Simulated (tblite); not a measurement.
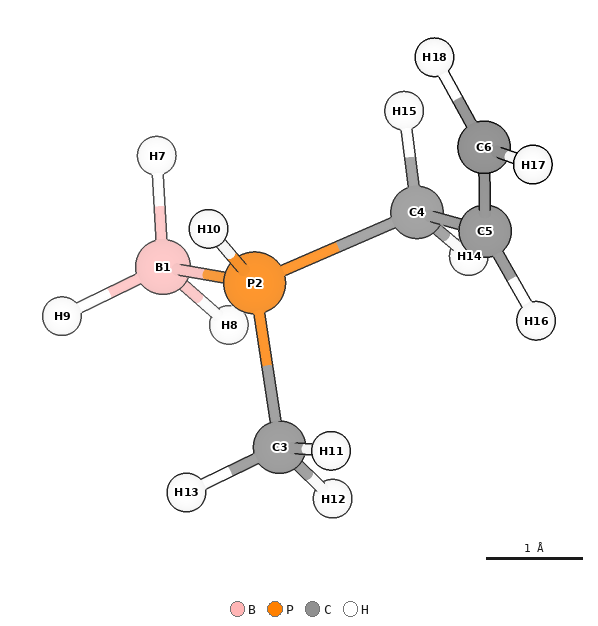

Figure 1. The structure as given in the input (ball-and-stick view, seen at a tilt; atoms are numbered from 1 in the order of the input). Bond lengths as drawn: B–H 1.19 to 1.20 Å, B–P 1.91 Å, C–C 1.32 to 1.49 Å, C–H 1.08 to 1.09 Å, C–P 1.83 to 1.85 Å and H–P 1.40 Å.

# Run report: C₄H₁₂BP, molecular dynamics (part 1 of 3)

System: C₄H₁₂BP.
Method: GFN2-xTB Langevin dynamics, gas phase (tblite 0.8.0).

It belongs to a series of runs on one base structure; here: cyclopentenyl replaced by allyl.

Input file
```
{"job": {"kind": "md", "xc": "GFN2-xTB", "basis": "xTB", "temperature": 300, "steps": 2000, "every": 50}, "charge": 0, "multiplicity": 1}
B     -2.160626     1.418083    -0.494417
P     -0.728887     0.416385     0.282482
C     -1.165834    -1.280590     0.815514
C      0.752317     0.177008    -0.801101
C      1.815872    -0.645566    -0.158463
C      2.826935    -0.136948     0.523428
H     -1.710607     2.476273    -0.799518
H     -2.473026     0.745684    -1.432959
H     -3.004059     1.474884     0.344683
H     -0.076574     0.853999     1.438889
H     -0.320901    -1.801284     1.261168
H     -1.527297    -1.828949    -0.054391
H     -1.977627    -1.212964     1.538157
H      0.389919    -0.281612    -1.725681
H      1.115873     1.181010    -1.036185
H      1.713180    -1.717926    -0.260666
H      3.569310    -0.759079     0.992662
H      2.953275     0.927908     0.634775
```

The first line tells a small driver script what to run in tblite; the rest is the geometry in Å.

Hardware: 1 CPU thread, shared host.

Command:
```bash
OMP_NUM_THREADS=1 python <driver script> task.json out
```

What the program printed
```
t/fs     T/K      E/eV
    0.0   254.5   -500.73122
   25.0   137.7   -500.30299
   50.0   210.8   -500.22768
   75.0   255.1   -500.11224
  100.0   356.7   -500.24478
  125.0   295.2   -500.08545
  150.0   263.8   -499.87856
  175.0   313.1   -500.13403
  200.0   314.9   -500.05481
  225.0   235.7   -499.98153
  250.0   354.1   -500.16790
  275.0   292.5   -499.87938
  300.0   353.5   -499.93701
  325.0   334.1   -499.85871
  350.0   343.1   -499.91592
  375.0   330.6   -500.02627
  400.0   322.5   -499.86954
  425.0   448.2   -500.19921
  450.0   364.3   -500.04481
  475.0   409.1   -500.03917
  500.0   349.5   -499.92655
  525.0   343.4   -499.74621
  550.0   268.5   -499.76388
  575.0   281.4   -499.96232
  600.0   222.7   -499.95400
  625.0   238.9   -500.07905
  650.0   235.8   -499.99498
  675.0   276.0   -500.24804
  700.0   228.1   -500.11812
  725.0   192.3   -500.08946
  750.0   199.0   -500.03927
  775.0   290.6   -500.19191
  800.0   230.4   -500.09321
  825.0   289.4   -500.16013
  850.0   296.1   -499.90712
  875.0   310.5   -500.01637
  900.0   274.2   -500.08547
  925.0   274.3   -500.20892
  950.0   321.4   -500.34974
  975.0   278.4   -500.09195
 1000.0   264.5   -500.22118
```

Trajectory as extended XYZ (Å, eV, eV/Å), 41 frames, from step=0 to step=40
```
18
Properties=species:S:1:pos:R:3:forces:R:3 step=0 time_fs=0.0 energy=-500.73122 temperature=254.5
B    -2.1606    1.4181   -0.4944   -0.0065   0.0039  -0.0055
P    -0.7289    0.4164    0.2825    0.0014  -0.0079  -0.0012
C    -1.1658   -1.2806    0.8155   -0.0041  -0.0036   0.0012
C     0.7523    0.1770   -0.8011   -0.0039   0.0019   0.0017
C     1.8159   -0.6456   -0.1585    0.0004  -0.0030  -0.0019
C     2.8269   -0.1369    0.5234   -0.0053   0.0001   0.0000
H    -1.7106    2.4763   -0.7995    0.0024   0.0012   0.0007
H    -2.4730    0.7457   -1.4330   -0.0017   0.0057   0.0010
H    -3.0041    1.4749    0.3447    0.0029  -0.0012  -0.0001
H    -0.0766    0.8540    1.4389   -0.0013   0.0035  -0.0021
H    -0.3209   -1.8013    1.2612   -0.0047   0.0027  -0.0035
H    -1.5273   -1.8289   -0.0544    0.0055  -0.0048   0.0052
H    -1.9776   -1.2130    1.5382    0.0016  -0.0004  -0.0015
H     0.3899   -0.2816   -1.7257   -0.0023   0.0031   0.0030
H     1.1159    1.1810   -1.0362    0.0020  -0.0007   0.0002
H     1.7132   -1.7179   -0.2607    0.0055   0.0010   0.0046
H     3.5693   -0.7591    0.9927    0.0061   0.0024  -0.0030
H     2.9533    0.9279    0.6348    0.0020  -0.0039   0.0012
18
Properties=species:S:1:pos:R:3:forces:R:3 step=1 time_fs=25.0 energy=-500.30299 temperature=137.7
B    -2.2378    1.2898   -0.5152    0.9735   1.1342   0.9300
P    -0.7192    0.4295    0.3319    0.0431  -0.3041  -0.3870
C    -1.2075   -1.2814    0.7971    0.2311   0.0575  -0.3312
C     0.7990    0.2162   -0.7585   -1.6962  -0.1914  -0.2422
C     1.7951   -0.6910   -0.2330    0.7795   0.0066   0.4308
C     2.8091   -0.1630    0.4304    0.3183  -0.4119  -0.1778
H    -1.6372    2.1818   -1.1153   -0.7842  -0.2833   0.1971
H    -2.6707    0.4233   -1.1589   -0.3038  -0.2324  -0.3120
H    -2.8768    1.6573    0.4755    0.1740  -0.1526  -0.8574
H    -0.0446    0.8521    1.4867   -0.1625  -0.1374   0.0342
H    -0.3468   -1.8069    1.1501    0.5603  -0.4595   0.3055
H    -1.6414   -1.8467   -0.0389    0.0936   0.4498   0.0921
H    -1.9305   -1.2216    1.5904   -0.3752   0.0787   0.2670
H     0.3458   -0.0608   -1.7026    0.0582  -0.2457  -0.4498
H     1.2872    1.1538   -0.8650   -0.0320   1.1503  -0.1516
H     1.7465   -1.7566   -0.3724   -0.2974  -0.1162   0.1120
H     3.5208   -0.8048    0.8558    0.9083  -0.7197   0.5137
H     3.0777    0.8678    0.5156   -0.4886   0.3770   0.0264
18
Properties=species:S:1:pos:R:3:forces:R:3 step=2 time_fs=50.0 energy=-500.22768 temperature=210.8
B    -2.2886    1.2743   -0.3939    0.6300   0.3841  -0.0057
P    -0.7124    0.3847    0.3689   -1.1522   0.4935  -0.4229
C    -1.2114   -1.2899    0.8622    0.3034  -0.8902  -0.1116
C     0.6605    0.2019   -0.7953    0.7946  -0.1220  -0.6477
C     1.7993   -0.6622   -0.3175    0.3751  -1.4201  -0.5147
C     2.8252   -0.2607    0.4158    1.0097  -0.4753   0.1559
H    -1.8773    2.1006   -1.2498   -0.4416  -0.7013   0.9857
H    -2.6277    0.2312   -0.8840   -0.6046   0.2983  -0.2494
H    -2.9633    1.6959    0.5518    0.4893  -0.3453  -0.8632
H    -0.0526    0.7626    1.4695    0.7646   0.3990   1.1492
H    -0.4780   -1.9448    1.3796   -0.2272   0.6983  -0.1641
H    -1.4796   -1.8067   -0.0709   -0.1353   0.0912   0.2134
H    -2.1065   -1.1737    1.4728    0.0274  -0.1109  -0.0163
H     0.1494   -0.1764   -1.7104    0.5543   0.0290   0.3361
H     1.0782    1.2024   -1.0336   -0.4216  -0.2899   0.1536
H     1.8295   -1.7277   -0.6650   -0.3770   0.9671   0.3227
H     3.7244   -0.8871    0.7222   -1.5834   0.6659  -0.5424
H     2.9021    0.7633    0.7170   -0.0053   0.3286   0.2214
18
Properties=species:S:1:pos:R:3:forces:R:3 step=3 time_fs=75.0 energy=-500.11224 temperature=255.1
B    -2.2877    1.2223   -0.2443   -1.2932   0.8198   0.4388
P    -0.7568    0.3888    0.4122    0.9375  -0.4993  -0.0651
C    -1.1499   -1.3406    0.8917    1.6994  -0.6550   0.9141
C     0.6166    0.1556   -0.8343    1.2092   0.4535  -0.3482
C     1.8776   -0.6092   -0.3962   -0.4181  -0.2413  -0.0204
C     2.8462   -0.2786    0.4439   -2.2587   2.9775  -0.3216
H    -2.0831    2.1766   -0.9116    0.3919   0.0223  -0.1403
H    -2.9693    0.4138   -0.8144    0.3232  -0.0609   0.1588
H    -2.8399    1.6234    0.7877    0.1335  -0.3779  -0.3763
H    -0.0378    0.8931    1.5649   -0.3480  -0.3746  -0.7724
H    -0.4068   -1.7603    1.6568   -1.0741   0.7365  -0.5947
H    -0.9668   -1.9888    0.0337   -0.4468   0.1794  -0.2036
H    -2.1710   -1.4060    1.2434    0.0184  -0.0692   0.0405
H     0.2219   -0.3432   -1.7601   -0.0039   0.3314   0.9271
H     0.8951    1.2002   -1.1767   -0.1839  -0.8748   0.4920
H     1.9440   -1.5820   -0.8298   -0.0863  -0.6108  -0.3735
H     3.7323   -0.7274    0.7078    1.1998  -1.3369   0.1704
H     2.7477    0.7411    0.8546    0.2002  -0.4197   0.0744
18
Properties=species:S:1:pos:R:3:forces:R:3 step=4 time_fs=100.0 energy=-500.24478 temperature=356.7
B    -2.4644    1.2310   -0.1363    0.4487  -0.0441  -0.5820
P    -0.7222    0.3106    0.3643   -0.2058  -0.0860  -0.1647
C    -0.9879   -1.4086    0.9743   -0.3128   0.6546   1.7084
C     0.7470    0.1797   -0.8109   -0.6562   0.9820  -0.7332
C     1.9271   -0.6283   -0.4212   -0.5023   1.7149   0.9683
C     2.7890   -0.1726    0.4634    1.3115  -1.2687   0.7906
H    -2.1792    2.2607   -0.6463    0.2740   0.0453  -0.1477
H    -3.0333    0.5006   -0.8947    0.3195  -0.1176   0.1158
H    -3.0752    1.4350    0.8319   -0.0229  -0.2364   0.7115
H     0.0438    0.7483    1.4532   -0.1926   0.1779  -0.0596
H    -0.3949   -1.5709    1.8987   -0.4228   0.1610  -0.3591
H    -0.6871   -2.1517    0.3102    0.4764  -1.0160  -1.4013
H    -2.0528   -1.5717    1.1937    0.3050   0.2141   0.0075
H     0.3805   -0.1620   -1.8007   -0.0459   0.2669   0.4428
H     1.0547    1.2635   -0.9091   -0.3044  -0.8915  -0.0476
H     2.0712   -1.5303   -0.9121    0.2870  -1.3458  -0.7630
H     3.6793   -0.7847    0.7029   -0.5529   0.4406  -0.1507
H     2.6833    0.6747    1.1119   -0.2037   0.3487  -0.3359
18
Properties=species:S:1:pos:R:3:forces:R:3 step=5 time_fs=125.0 energy=-500.08545 temperature=295.2
B    -2.3579    1.1235   -0.0169   -0.3476  -0.8296  -0.6713
P    -0.7362    0.1948    0.3533    0.2260   0.5395   0.3072
C    -0.9434   -1.4928    1.0870   -1.1017   0.3254  -1.5516
C     0.7656    0.2323   -0.7843   -1.0455  -0.1600  -0.5297
C     1.9199   -0.6050   -0.4227    0.2951  -0.4365   1.1773
C     2.8122   -0.1567    0.4516    1.7603  -2.7217   0.2999
H    -2.1676    2.2344   -0.3265    0.2798   0.3083   0.0715
H    -2.7930    0.4795   -0.9344   -0.3470   0.0932   0.0063
H    -2.9596    0.9342    0.9936   -0.0141   0.0672   0.0569
H    -0.2042    0.9312    1.3804    0.4810  -0.1691   0.5531
H    -0.5401   -1.5963    2.0456    0.5683   0.0013   1.3182
H    -0.5034   -2.2135    0.4188    0.2839  -0.3074  -0.2540
H    -2.0320   -1.7029    1.0918    0.4914   0.2203   0.1359
H     0.3784   -0.1785   -1.7062   -0.3517   0.1290  -0.6618
H     0.9525    1.3129   -0.9353    0.1863  -0.5358   0.1869
H     1.9499   -1.6979   -0.7300   -0.0616   1.6499   0.1132
H     3.6281   -0.9174    0.7371   -1.0451   1.3755  -0.2910
H     2.8846    0.7634    0.9804   -0.2575   0.4505  -0.2671
18
Properties=species:S:1:pos:R:3:forces:R:3 step=6 time_fs=150.0 energy=-499.87856 temperature=263.8
B    -2.3688    1.0047    0.0084    1.3497   0.8625   0.4165
P    -0.6800    0.1484    0.4231   -0.0103   0.1627  -0.1187
C    -0.9381   -1.5646    0.9912    1.6382  -1.0777  -0.6550
C     0.6622    0.2304   -0.8599    1.2092  -1.3395   1.4495
C     1.8654   -0.6265   -0.3044    0.7006   0.5353  -0.1802
C     2.8812   -0.1768    0.4884   -2.9480   0.9285  -1.8345
H    -2.0030    2.1514   -0.2033   -0.3893  -0.2529   0.3914
H    -2.7634    0.5589   -0.9904   -0.3291  -0.6020  -0.1330
H    -2.8255    0.7648    1.0817   -0.7241   0.2646  -0.2008
H     0.1142    0.5480    1.5445   -0.3822   0.0819  -0.5979
H    -0.7327   -1.5831    2.0312    0.6258   0.0243   1.1110
H    -0.2631   -2.3258    0.4970   -0.7292   0.8290   0.3733
H    -1.9365   -1.8994    0.9705   -1.2854  -0.1594  -0.7897
H     0.3020   -0.1598   -1.8157    0.1034   0.0978   0.1833
H     0.8025    1.3173   -0.8971    0.5042  -0.2959  -0.2074
H     1.8556   -1.7158   -0.6648    0.0253   1.7037   0.6807
H     3.6754   -0.7239    0.8389    1.2404  -1.6384   0.4333
H     2.9996    0.8572    0.8141   -0.5994  -0.1245  -0.3217
18
Properties=species:S:1:pos:R:3:forces:R:3 step=7 time_fs=175.0 energy=-500.13403 temperature=313.1
B    -2.4169    0.9551    0.0239    0.9521   0.2644  -0.3923
P    -0.7145    0.1205    0.4886    0.2483  -0.1222   0.0221
C    -0.8911   -1.6802    0.8177   -0.0519  -0.6693   2.0053
C     0.6853    0.1145   -0.7383    0.0117  -0.6151  -0.5008
C     1.8829   -0.7006   -0.2726   -2.0044   1.2315  -1.0890
C     2.8627   -0.1531    0.3605    2.2148  -0.8798   1.5625
H    -2.1882    2.1616   -0.1838   -0.3612  -1.0159   0.4395
H    -2.5258    0.3535   -1.0192   -0.4494   0.1083   0.1395
H    -3.1027    0.5729    0.9318   -0.0341   0.3829  -0.3348
H    -0.0148    0.5352    1.6358    0.0848  -0.1229  -0.1455
H    -0.8057   -1.9132    1.9669    0.2417   0.4706  -1.9482
H    -0.2021   -2.3255    0.2420   -0.4114   0.4636   0.4226
H    -1.9268   -1.9417    0.6185   -0.0442  -0.0657  -0.3908
H     0.2846   -0.3480   -1.6911    0.2363   0.6933   0.8276
H     0.9563    1.1662   -0.8884   -0.0476  -0.2151  -0.1682
H     1.8967   -1.6920   -0.6080    0.0362  -1.2393  -0.0520
H     3.6860   -0.7053    0.8077   -0.0417  -0.5061  -0.5246
H     2.9920    0.8248    0.6773   -0.5801   1.8366   0.1272
18
Properties=species:S:1:pos:R:3:forces:R:3 step=8 time_fs=200.0 energy=-500.05481 temperature=314.9
B    -2.3795    0.8854   -0.0311   -0.5835   0.0661  -0.3373
P    -0.7451    0.1120    0.5770    0.3581  -0.2978  -0.5920
C    -0.9778   -1.6818    0.6951   -2.4340  -0.8818   1.7430
C     0.7239    0.0741   -0.5854   -1.8367   1.0794  -1.2779
C     1.8746   -0.7043   -0.2384    0.7695  -0.0222   0.8468
C     2.9373   -0.1655    0.3010    2.8602  -0.9988   0.5625
H    -2.3289    2.1035   -0.0565   -0.0235  -0.7641  -0.0092
H    -2.4967    0.3331   -1.1357    0.1864   0.4537   0.5630
H    -3.2177    0.4017    0.7234    0.4626   0.4269  -0.2023
H    -0.0768    0.4306    1.7426    0.1198   0.0180   0.3359
H    -0.8523   -2.1250    1.7478    0.3958   0.5860  -1.5610
H    -0.4396   -2.1622   -0.0957    0.3158  -0.4762   0.0444
H    -2.1032   -1.8628    0.5161    1.4410   0.2592   0.0015
H     0.2653   -0.3324   -1.5499    0.4569   0.8417   0.8309
H     1.0711    1.1173   -0.6633   -0.4730  -0.1213  -0.4477
H     1.8686   -1.7380   -0.3789   -0.1496  -1.4501  -0.2767
H     3.8872   -0.7641    0.5267   -1.5777   0.6569  -0.2765
H     3.1014    0.8671    0.4839   -0.2881   0.6245   0.0528
18
Properties=species:S:1:pos:R:3:forces:R:3 step=9 time_fs=225.0 energy=-499.98153 temperature=235.7
B    -2.3604    0.8569   -0.0666   -1.0293   0.8384   0.4987
P    -0.7872    0.0694    0.6080   -0.0654  -0.2879  -0.1198
C    -1.1656   -1.7228    0.6494   -2.0857   0.5720  -0.1288
C     0.6925    0.2153   -0.5081    0.1133  -0.2320   0.0399
C     1.8526   -0.6537   -0.1571    2.5971  -0.9523   0.4140
C     3.0836   -0.2327    0.2614   -3.7292   2.6604  -0.4649
H    -2.2452    2.0465   -0.0805    0.1003  -0.0943  -0.3478
H    -2.5889    0.2991   -1.0818    0.4542   0.0239  -0.4244
H    -3.2872    0.5829    0.6573    0.3936  -0.0862   0.2874
H    -0.1362    0.2382    1.8506   -0.2071   0.0391  -0.1989
H    -0.8775   -2.0609    1.5906    0.9239  -0.9547   1.4149
H    -0.6773   -2.2151   -0.1602    0.0704  -0.4901  -0.4046
H    -2.3084   -1.9079    0.6732    1.6484   0.5127  -0.6042
H     0.2735   -0.0928   -1.5052    0.4872   0.5075   0.6175
H     1.0431    1.2695   -0.4827   -0.4489  -0.4900  -0.2785
H     1.7939   -1.7561   -0.3111   -0.3492   0.8953  -0.1396
H     3.9922   -0.7206    0.3270    0.8767  -1.1661   0.2794
H     3.1257    0.8741    0.5162    0.2496  -1.2958  -0.4401
18
Properties=species:S:1:pos:R:3:forces:R:3 step=10 time_fs=250.0 energy=-500.16790 temperature=354.1
B    -2.3033    0.9431   -0.0818   -0.8082   0.3563  -0.4589
P    -0.7857    0.0195    0.5446   -1.1408  -0.1158   0.9380
C    -1.1724   -1.7936    0.6851   -0.0147   0.8620  -1.4836
C     0.7130    0.2542   -0.4255    1.5760  -0.5179   0.1203
C     1.9103   -0.6540   -0.1312   -0.3145  -1.3518   0.0643
C     3.1243   -0.2508    0.2154   -0.9966   0.0831  -0.1836
H    -2.1829    2.1353   -0.0913    0.4248  -0.2291  -0.2624
H    -2.5163    0.4130   -1.1495    0.2971   0.2723  -0.0791
H    -3.2574    0.7053    0.5851    0.1381  -0.3492   0.4962
H    -0.3451    0.3819    1.8357    0.0967  -0.3820  -0.1740
H    -0.8951   -2.0921    1.6424    0.9647  -0.8795   1.3916
H    -0.7043   -2.3725   -0.1515   -0.5366   0.4297   0.8523
H    -2.2592   -1.8487    0.7031   -0.0517  -0.0988  -0.5699
H     0.3260    0.1854   -1.4483    0.4623   0.0408  -0.1269
H     1.0472    1.2695   -0.1774   -0.1635   0.0849  -0.4355
H     1.7897   -1.7649   -0.1504   -0.4489   0.9775  -0.1175
H     3.9408   -0.8702    0.5198   -0.0150  -0.2711  -0.1601
H     3.2807    0.7886    0.2164    0.5309   1.0887   0.1889
18
Properties=species:S:1:pos:R:3:forces:R:3 step=11 time_fs=275.0 energy=-499.87938 temperature=292.5
B    -2.1959    1.0554   -0.1325   -0.5081  -0.6429   0.2629
P    -0.8050   -0.0564    0.5481    0.7445   0.3950   0.0588
C    -1.0888   -1.8771    0.7900    3.4186   0.4690  -0.7129
C     0.8218    0.2401   -0.3626   -0.0179  -0.3815   1.9704
C     1.9791   -0.6144    0.0266   -2.6059  -0.4547  -0.5528
C     3.1906   -0.2514    0.1730    3.1039  -0.4737   0.0276
H    -1.8779    2.1582    0.0461    0.5585   0.5826  -0.3205
H    -2.3289    0.6578   -1.2656   -0.2007   0.2606   0.3120
H    -3.0920    0.8602    0.6498   -0.1575  -0.3656  -0.3840
H    -0.3512    0.2214    1.8101    0.1485   0.2686   0.5047
H    -0.5687   -2.2792    1.7342   -0.5672   0.3750  -1.7611
H    -0.7375   -2.2498   -0.2298   -0.2813  -0.3386   1.5311
H    -2.1038   -1.9627    0.8488   -2.5260  -0.5346   0.2450
H     0.6430    0.0265   -1.3743   -0.4623   0.0347  -1.5425
H     1.0882    1.2809   -0.1915   -0.2193   0.2011  -0.2127
H     1.8446   -1.6476    0.0202   -0.8636  -1.6277   0.1692
H     3.9928   -0.9869    0.2414   -0.2388   0.2900   0.3108
H     3.4896    0.7251    0.0429    0.6748   1.9426   0.0939
18
Properties=species:S:1:pos:R:3:forces:R:3 step=12 time_fs=300.0 energy=-499.93701 temperature=353.5
B    -2.1799    1.0271   -0.1967    1.1660   0.4232   0.2204
P    -0.7693   -0.0959    0.5829    0.2844  -0.8381   0.2394
C    -0.9706   -1.9693    0.8457   -0.1522   1.9186   2.1711
C     0.8563    0.1354   -0.3807   -0.9137   0.1437   1.8391
C     2.0296   -0.6328    0.0548    0.6490  -1.0964   0.8847
C     3.2813   -0.2082    0.0567   -0.0098   1.8142  -0.4426
H    -1.5915    2.0649    0.0391   -0.1473   0.0705  -0.3067
H    -2.1168    0.7528   -1.3742   -0.4083  -0.0010   0.5277
H    -3.1468    1.0111    0.4796   -0.1413  -0.4635  -0.3045
H    -0.3364    0.1171    1.9392   -0.1326   0.2069  -0.7172
H    -0.1176   -2.1947    1.5781   -1.5714  -0.3050  -0.9812
H    -0.9137   -2.4757   -0.0668    0.1904  -0.8064  -1.0743
H    -2.0364   -2.0476    1.2649    1.6963  -0.2234  -0.2529
H     0.5909   -0.0953   -1.3776   -0.2712   0.0442  -1.1928
H     1.0521    1.1936   -0.2023    0.0229   0.1650  -0.5496
H     1.9351   -1.6535    0.4893   -0.4913   0.7032  -0.5519
H     4.0013   -0.8572    0.4813    0.8043  -0.1317   0.0080
H     3.6185    0.8249   -0.2931   -0.5739  -1.6240   0.4833
```

Time and hardware: the tblite run behind this (18 atoms in its input) took 9.8 s of wall time on one thread of Arm Neoverse V2, with a peak memory of 0.18 GiB. The machine was shared with other jobs, which can slow a run.
